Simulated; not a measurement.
## 1T-HgBr2 bilayer, AB: gap against applied field, fitted and tested on a withheld row

System: 1T-HgBr2 bilayer, AB, 4 Br and 2 Hg in the cell. Cell as run: a = 3.977, b = 3.977, c = 27.172 Å, angles 90.0, 90.0, 120.0°, 6 atoms. From the study “1T-HgBr2 bilayer (AB) in a perpendicular field”.

Method: plane-wave DFT, LDA, built-in PAW; response to a field along the normal, atoms held. The program's warnings: xc potential rough in thin density. Semilocal functionals give gaps that are too small, and excitons are not included. The field series itself is without spin-orbit coupling.

The smaller of the gaps on the path and on the k-mesh, counted as 0 under 0.03 eV.

Computed values, one withheld:

```tsv
applied field (V/Å)	gap (eV)
-0.25	1.6110
-0.03	1.7575
0	1.7616
0.03	1.7575
0.15	1.6910
0.25	?
```

What gap should the row at applied field = 0.25 V/Å hold? Fit a suitable law to the other rows.

**Law.** A field shifts band edges to first order where they sit on different layers and to second order through mixing, so the gap is fitted as a parabola in the field. In symbols, E_g = c0 + c1 F + c2 F², with gap in eV.

**Fit.** Least squares on 5 rows gives c0 = 1.76036, c1 = -0.062791 and c2 = -2.64378.

```tsv
applied field (V/Å)	computed	fit	computed − fit
-0.25	1.6110	1.61082	0.00018
-0.03	1.7575	1.75986	-0.00236
0	1.7616	1.76036	0.00124
0.03	1.7575	1.75610	0.00140
0.15	1.6910	1.69146	-0.00046
```

The linear term is -0.0628 eV per V/Å and the quadratic one -2.64 eV per (V/Å)².

**Prediction.** At applied field = 0.25 V/Å the law predicts 1.57943 eV. The computed value is 1.6110 eV, 0.03157 above the prediction (2.0 % of it). The row lies beyond the fitted rows, so this is an extrapolation. The miss is 23 times the rms residual of the fit, 0.00137.

So the prediction fails: the law follows the fitted rows but not this one.

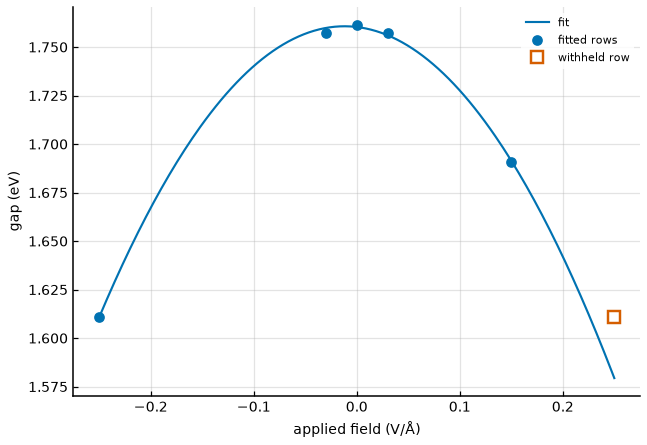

The rows, the fitted law and the withheld row.

Measured cost of this study's runs, whether or not they are used above (LDA, HgBr2, 6 atoms, k-mesh 18×18×1, cutoff 420 eV), all on 4 threads of Arm Neoverse V2, shared host:

| run | runs | wall time |
| --- | --- | --- |
| SCF, bands and DOS | 2 | 30 to 31 s each |
| SCF and bands | 4 | 23 s each |

[Logs are printed without paths, hosts, clocks, repeated set-up lines and the standing remarks that a program may print on its own settings, such as how far it seeks lower states.]

[Hosts, paths, dates, database ids (printed as entryN), source tags and the programs' standing remarks are cut or masked in the printed files.]

[Maps of the electrostatic potential energy from the program leave out the sawtooth potential of an applied field or a dipole correction, so their vacuum need not be flat; planar profiles and work functions include it.]
